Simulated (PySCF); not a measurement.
## Single-point calculation of GeP (charge +1) (part 1 of 2)

- system: GeP, charge +1, multiplicity 3
- method: ROHF/cc-pvdz, nevpt2 (PySCF 2.14.0)

Some settings of this run were made unusual or wrong on purpose. Figures and captions count atoms from 1; the log counts them from 0 in places.

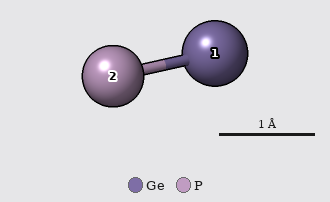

*The structure as given in the input (ball-and-stick view, seen at a tilt; atoms are numbered from 1 in the order of the input). Sticks mark near contacts.*

Bond lengths as drawn: Ge–P 1.23 Å.

Input:
```python
from pyscf import gto, scf, mcscf, mrpt

mol = gto.M(
    atom='Ge 0 0 0; P 0 0 2.325',
    basis='cc-pvdz',
    charge=1,
    spin=2,
    unit='bohr',
    verbose=4,
)
mf = scf.ROHF(mol)
mf = mf.density_fit(auxbasis='def2-universal-jkfit')
mf.kernel()
mc = mcscf.CASSCF(mf, 6, 8)
mc.kernel()
mc.analyze()
mrpt.NEVPT(mc).kernel()
mf.dip_moment()
print('orbital energies (hartree):', mf.mo_energy[..., max(0, mol.nelec[1]-3):mol.nelec[0]+3].round(4))
```

Hardware: 1 CPU thread, shared host.

Command:
```bash
python input.py
```

What the program printed:
```
PySCF version 2.14.0

[INPUT] verbose = 4
[INPUT] num. atoms = 2
[INPUT] num. electrons = 46
[INPUT] charge = 1
[INPUT] spin (= nelec alpha-beta = 2S) = 2
[INPUT] symmetry False subgroup None
[INPUT] Mole.unit = bohr
[INPUT] Symbol           X                Y                Z      unit          X                Y                Z       unit  Magmom
[INPUT]  1 Ge     0.000000000000   0.000000000000   0.000000000000 AA    0.000000000000   0.000000000000   0.000000000000 Bohr   0.0
[INPUT]  2 P      0.000000000000   0.000000000000   1.230337015389 AA    0.000000000000   0.000000000000   2.325000000000 Bohr   0.0

nuclear repulsion = 206.451612903226
number of shells = 11
number of NR pGTOs = 118
number of NR cGTOs = 45
basis = cc-pvdz
ecp = {}

******** <class 'pyscf.df.df_jk.DFROHF'> ********
method = DFROHF
initial guess = minao
damping factor = 0
level_shift factor = 0
DIIS = <class 'pyscf.scf.diis.CDIIS'>
diis_start_cycle = 1
diis_space = 8
diis_damp = 0
SCF conv_tol = 1e-09
SCF conv_tol_grad = None
SCF max_cycles = 50
direct_scf = False
num. doubly occ = 22  num. singly occ = 2
Set gradient conv threshold to 3.16228e-05
******** <class 'pyscf.df.df.DF'> ********
auxbasis = def2-universal-jkfit
init E= -2417.62607827271
  HOMO = -0.0992293830857052  LUMO = 0.0767083604764684  gap/eV = 4.78751
cycle= 1 E= -2414.31252189344  delta_E= 3.31  |g|= 0.361  |ddm|= 1.83
  HOMO = -0.467374830414816  LUMO = -0.162425186422444  gap/eV = 8.29810
cycle= 2 E= -2414.37891438414  delta_E= -0.0664  |g|= 0.126  |ddm|= 0.933
  HOMO = -0.408015973311308  LUMO = -0.119245209658895  gap/eV = 7.85785
cycle= 3 E= -2414.38363885558  delta_E= -0.00472  |g|= 0.0197  |ddm|= 0.163
  HOMO = -0.401296762481849  LUMO = -0.113211267400079  gap/eV = 7.83921
cycle= 4 E= -2414.38431357528  delta_E= -0.000675  |g|= 0.00897  |ddm|= 0.0619
  HOMO = -0.401686322721522  LUMO = -0.112890455819239  gap/eV = 7.85854
cycle= 5 E= -2414.38461972056  delta_E= -0.000306  |g|= 0.00584  |ddm|= 0.0428
  HOMO = -0.402794223558783  LUMO = -0.112784989954256  gap/eV = 7.89155
cycle= 6 E= -2414.38473262292  delta_E= -0.000113  |g|= 0.00194  |ddm|= 0.035
  HOMO = -0.403087286989044  LUMO = -0.11263147276549  gap/eV = 7.90371
cycle= 7 E= -2414.38475067448  delta_E= -1.81e-05  |g|= 0.000603  |ddm|= 0.0153
  HOMO = -0.403261387858761  LUMO = -0.112591742590553  gap/eV = 7.90952
cycle= 8 E= -2414.38475138859  delta_E= -7.14e-07  |g|= 6.89e-05  |ddm|= 0.00366
  HOMO = -0.403232870402945  LUMO = -0.112588161339468  gap/eV = 7.90885
cycle= 9 E= -2414.3847513921  delta_E= -3.51e-09  |g|= 1.26e-05  |ddm|= 0.000198
  HOMO = -0.403238032396559  LUMO = -0.112588505930198  gap/eV = 7.90898
cycle= 10 E= -2414.38475139245  delta_E= -3.47e-10  |g|= 3.21e-06  |ddm|= 7.93e-05
  HOMO = -0.403237599282235  LUMO = -0.112588047177132  gap/eV = 7.90898
```

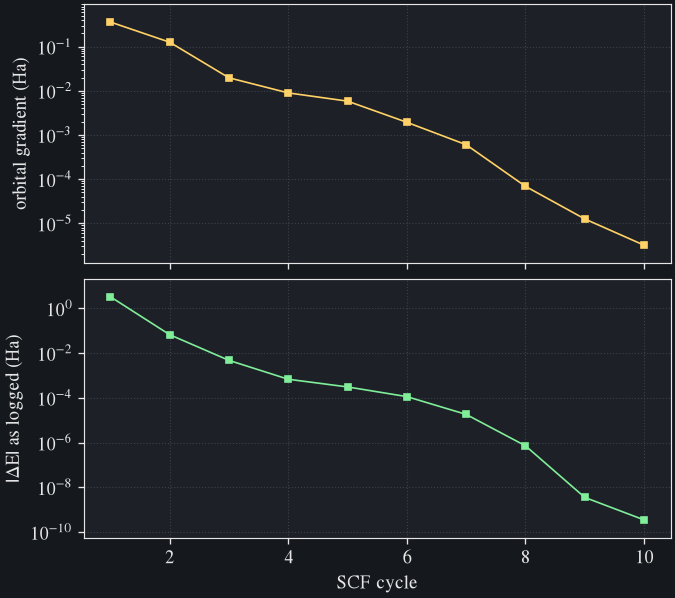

*Convergence of the self-consistent field: orbital gradient and size of the energy change against the SCF cycle.*

The residual falls at every step.

```
Extra cycle  E= -2414.38475139246  delta_E= -6.37e-12  |g|= 1.34e-06  |ddm|= 5.33e-06
converged SCF energy = -2414.38475139246

******** <class 'pyscf.mcscf.df.DFCASSCF'> ********
CAS (5e+3e, 6o), ncore = 19, nvir = 20
max_cycle_macro = 50
max_cycle_micro = 4
conv_tol = 1e-07
conv_tol_grad = None
orbital rotation max_stepsize = 0.02
orbital rotation threshold for CI restart = 0.01
augmented hessian ah_max_cycle = 30
augmented hessian ah_conv_tol = 1e-12
augmented hessian ah_linear dependence = 1e-14
augmented hessian ah_level shift = 1e-08
augmented hessian ah_start_tol = 2.5
augmented hessian ah_start_cycle = 3
augmented hessian ah_grad_trust_region = 3
kf_trust_region = 3
kf_interval = 4
ci_response_space = 4
ci_grad_trust_region = 3
with_dep4 0
natorb = False
canonicalization = True
sorting_mo_energy = False
ao2mo_level = 2
internal_rotation = False
******** <class 'pyscf.fci.direct_spin1.FCISolver'> ********
max. cycles = 50
conv_tol = 1e-08
davidson only = False
linear dependence = 1e-12
level shift = 0.001
max iter space = 12
nroots = 1
pspace_size = 400
spin = None
DFCASCI/DFCASSCF: density fitting for JK matrix and 2e integral transformation
CASCI E = -2414.41752873651  S^2 = 2.0000000
Set conv_tol_grad to 0.000316228
macro iter   1 ( 21 JK    4 micro), CASSCF E = -2414.44309181365  dE = -2.55630771e-02  S^2 = 2.0000000
               |grad[o]|=0.182  |grad[c]|=0.0253  |ddm|=0.0444  |maxRot[o]|=0.282
macro iter   2 ( 18 JK    4 micro), CASSCF E = -2414.44359075933  dE = -4.98945677e-04  S^2 = 2.0000000
               |grad[o]|=0.0278  |grad[c]|=0.00169  |ddm|=0.00922  |maxRot[o]|=0.102
macro iter   3 (  6 JK    2 micro), CASSCF E = -2414.44359946082  dE = -8.70149370e-06  S^2 = 2.0000000
               |grad[o]|=0.00245  |grad[c]|=0.00253  |ddm|=0.000899  |maxRot[o]|= 0.05
macro iter   4 (  9 JK    3 micro), CASSCF E = -2414.44359698886  dE =  2.47196294e-06  S^2 = 2.0000000
               |grad[o]|=0.001  |grad[c]|=0.00342  |ddm|=0.000702  |maxRot[o]|=0.0473
macro iter   5 ( 17 JK    4 micro), CASSCF E = -2414.44359920449  dE = -2.21562732e-06  S^2 = 2.0000000
               |grad[o]|=0.000749  |grad[c]|=0.000778  |ddm|=8.88e-05  |maxRot[o]|=0.023
macro iter   6 (  6 JK    2 micro), CASSCF E = -2414.44360059882  dE = -1.39433632e-06  S^2 = 2.0000000
               |grad[o]|=0.000321  |grad[c]|=0.00105  |ddm|=5.33e-05  |maxRot[o]|=0.0274
macro iter   7 (  3 JK    1 micro), CASSCF E = -2414.44360077013  dE = -1.71311058e-07  S^2 = 2.0000000
               |grad[o]|=0.000108  |grad[c]|=0.000277  |ddm|=4.1e-05  |maxRot[o]|=0.0139
macro iter   8 (  1 JK    1 micro), CASSCF E = -2414.44360077014  dE = -7.73070497e-12  S^2 = 2.0000000
               |grad[o]|=1.14e-05  |grad[c]|=2.62e-06  |ddm|=2.32e-06  |maxRot[o]|=    0
1-step CASSCF converged in   8 macro ( 81 JK  21 micro) steps
CASSCF canonicalization
Density matrix diagonal elements [1.99318841 1.99989063 1.00845064 1.97348806 0.99730376 0.0276785 ]
CASSCF energy = -2414.44360077014
CASCI E = -2414.44360077014  E(CI) = -17.0821644323469  S^2 = 2.0000000
Natural occ [1.99989063 1.99580195 1.97402264 1.00900636 0.99413449 0.02714392]
Natural orbital (expansion on meta-Lowdin AOs) in CAS space
               #1        #2        #3        #4        #5
0 Ge 1s         -0.00000  -0.00090  -0.00000  -0.00054  -0.00014
0 Ge 2s         -0.00000   0.00188  -0.00000   0.00278   0.00001
0 Ge 3s         -0.00000   0.00331  -0.00000   0.00779   0.00857
0 Ge 4s          0.00000   0.51596  -0.00000   0.47312   0.39710
0 Ge 5s         -0.00000  -0.07316  -0.00000  -0.01720   0.04925
0 Ge 2px         0.00003  -0.00000   0.00084   0.00000  -0.00000
0 Ge 2py         0.00066   0.00000  -0.00004   0.00000  -0.00000
0 Ge 2pz        -0.00000   0.00050   0.00000  -0.00018  -0.00096
0 Ge 3px         0.00070   0.00000  -0.00421  -0.00000   0.00000
0 Ge 3py         0.01373  -0.00000   0.00021   0.00000  -0.00000
0 Ge 3pz         0.00000  -0.01924  -0.00000   0.00129   0.00542
0 Ge 4px         0.03035  -0.00000   0.60065   0.00000   0.00000
0 Ge 4py         0.59804  -0.00000  -0.03049  -0.00000   0.00000
0 Ge 4pz         0.00000   0.29509   0.00000  -0.47912  -0.61673
0 Ge 5px        -0.00690   0.00000  -0.13835  -0.00000   0.00000
0 Ge 5py        -0.13586   0.00000   0.00702   0.00000   0.00000
0 Ge 5pz        -0.00000  -0.04298   0.00000   0.04539   0.04782
0 Ge 3dxy       -0.00000  -0.00475   0.00000  -0.00005  -0.00003
0 Ge 3dyz       -0.05153   0.00000   0.00200   0.00000  -0.00000
0 Ge 3dz^2       0.00000  -0.07692  -0.00000   0.00129   0.02702
0 Ge 3dxz       -0.00262  -0.00000  -0.03936  -0.00000  -0.00000
0 Ge 3dx2-y2    -0.00000   0.04670  -0.00000   0.00054   0.00028
0 Ge 4dxy        0.00000   0.00003  -0.00000  -0.00015  -0.00052
0 Ge 4dyz        0.07397  -0.00000  -0.00345   0.00000   0.00000
0 Ge 4dz^2       0.00000   0.01807   0.00000   0.03007   0.02281
0 Ge 4dxz        0.00375   0.00000   0.06799  -0.00000  -0.00000
0 Ge 4dx2-y2     0.00000  -0.00032  -0.00000   0.00146   0.00513
1 P 1s          -0.00000  -0.01789  -0.00000   0.00765  -0.00502
1 P 2s          -0.00000   0.19335   0.00000  -0.08215   0.05319
1 P 3s           0.00000   0.70532   0.00000  -0.38301   0.23174
1 P 4s          -0.00000  -0.05309   0.00000   0.02480   0.02761
1 P 2px          0.00042   0.00000  -0.00610  -0.00000   0.00000
1 P 2py          0.00820  -0.00000   0.00031   0.00000   0.00000
1 P 2pz          0.00000   0.00435  -0.00000   0.00591  -0.00550
1 P 3px          0.03870  -0.00000   0.76248   0.00000  -0.00000
1 P 3py          0.76245  -0.00000  -0.03870  -0.00000   0.00000
1 P 3pz         -0.00000  -0.29683   0.00000  -0.62044   0.63072
1 P 4px         -0.00594   0.00000  -0.11950  -0.00000   0.00000
1 P 4py         -0.11712   0.00000   0.00607   0.00000  -0.00000
1 P 4pz          0.00000   0.03904  -0.00000   0.05843  -0.02505
1 P 3dxy        -0.00000  -0.00005   0.00000   0.00033  -0.00058
1 P 3dyz        -0.13378   0.00000   0.00635   0.00000   0.00000
1 P 3dz^2        0.00000   0.05504   0.00000  -0.02717   0.00641
1 P 3dxz        -0.00679   0.00000  -0.12502   0.00000  -0.00000
1 P 3dx2-y2     -0.00000   0.00053  -0.00000  -0.00329   0.00570
               #6
0 Ge 1s          0.00000
0 Ge 2s         -0.00000
0 Ge 3s         -0.00000
0 Ge 4s         -0.00000
0 Ge 5s          0.00000
0 Ge 2px         0.00073
0 Ge 2py        -0.00004
0 Ge 2pz         0.00000
0 Ge 3px        -0.00241
0 Ge 3py         0.00012
0 Ge 3pz        -0.00000
0 Ge 4px         0.72556
0 Ge 4py        -0.03682
0 Ge 4pz         0.00000
0 Ge 5px        -0.18706
0 Ge 5py         0.00949
0 Ge 5pz        -0.00000
0 Ge 3dxy        0.00000
0 Ge 3dyz        0.00003
0 Ge 3dz^2       0.00000
0 Ge 3dxz       -0.00065
0 Ge 3dx2-y2     0.00000
0 Ge 4dxy       -0.00000
0 Ge 4dyz       -0.00457
0 Ge 4dz^2       0.00000
0 Ge 4dxz        0.09001
0 Ge 4dx2-y2    -0.00000
1 P 1s           0.00000
1 P 2s          -0.00000
1 P 3s          -0.00000
1 P 4s          -0.00000
1 P 2px          0.00116
1 P 2py         -0.00006
1 P 2pz          0.00000
1 P 3px         -0.62659
1 P 3py          0.03180
1 P 3pz         -0.00000
1 P 4px          0.08964
1 P 4py         -0.00455
1 P 4pz          0.00000
1 P 3dxy        -0.00000
1 P 3dyz         0.00838
1 P 3dz^2        0.00000
1 P 3dxz        -0.16506
1 P 3dx2-y2     -0.00000
<mo_coeff-mcscf|mo_coeff-hf>  1      1        1.00000000
<mo_coeff-mcscf|mo_coeff-hf>  2      2        0.99999999
<mo_coeff-mcscf|mo_coeff-hf>  3      3        0.99999931
<mo_coeff-mcscf|mo_coeff-hf>  4      4        0.99999931
<mo_coeff-mcscf|mo_coeff-hf>  5      5        1.00000000
<mo_coeff-mcscf|mo_coeff-hf>  6      6        1.00000000
<mo_coeff-mcscf|mo_coeff-hf>  7      7        0.99985141
<mo_coeff-mcscf|mo_coeff-hf>  8      8        0.99991757
<mo_coeff-mcscf|mo_coeff-hf>  9      9        0.99972345
<mo_coeff-mcscf|mo_coeff-hf>  10     10       0.99997350
<mo_coeff-mcscf|mo_coeff-hf>  11     11       0.99981983
<mo_coeff-mcscf|mo_coeff-hf>  12     12       0.99975970
<mo_coeff-mcscf|mo_coeff-hf>  13     13       0.99997140
<mo_coeff-mcscf|mo_coeff-hf>  14     14       0.99980625
<mo_coeff-mcscf|mo_coeff-hf>  15     15       0.99833096
<mo_coeff-mcscf|mo_coeff-hf>  16     17       0.99992734
<mo_coeff-mcscf|mo_coeff-hf>  17     16       0.99998250
<mo_coeff-mcscf|mo_coeff-hf>  18     18       0.99999998
<mo_coeff-mcscf|mo_coeff-hf>  19     19       0.99716606
<mo_coeff-mcscf|mo_coeff-hf>  20     20       0.99866941
<mo_coeff-mcscf|mo_coeff-hf>  21     21       0.99918064
<mo_coeff-mcscf|mo_coeff-hf>  22     22       0.99569923
<mo_coeff-mcscf|mo_coeff-hf>  23     23       0.99843556
<mo_coeff-mcscf|mo_coeff-hf>  24     24       0.99771185
<mo_coeff-mcscf|mo_coeff-hf>  25     25       0.87393325
<mo_coeff-mcscf|mo_coeff-hf>  26     26       0.99958801
<mo_coeff-mcscf|mo_coeff-hf>  27     27       0.99690624
<mo_coeff-mcscf|mo_coeff-hf>  28     28       0.93564039
<mo_coeff-mcscf|mo_coeff-hf>  29     29       0.99966654
<mo_coeff-mcscf|mo_coeff-hf>  30     30       0.99345166
<mo_coeff-mcscf|mo_coeff-hf>  31     32       0.99558961
<mo_coeff-mcscf|mo_coeff-hf>  32     31       0.99992240
<mo_coeff-mcscf|mo_coeff-hf>  33     33       0.99566516
<mo_coeff-mcscf|mo_coeff-hf>  34     34       0.88334268
```

The PySCF run behind this (2 atoms in its input) took 5.8 s on one thread (processor not recorded).
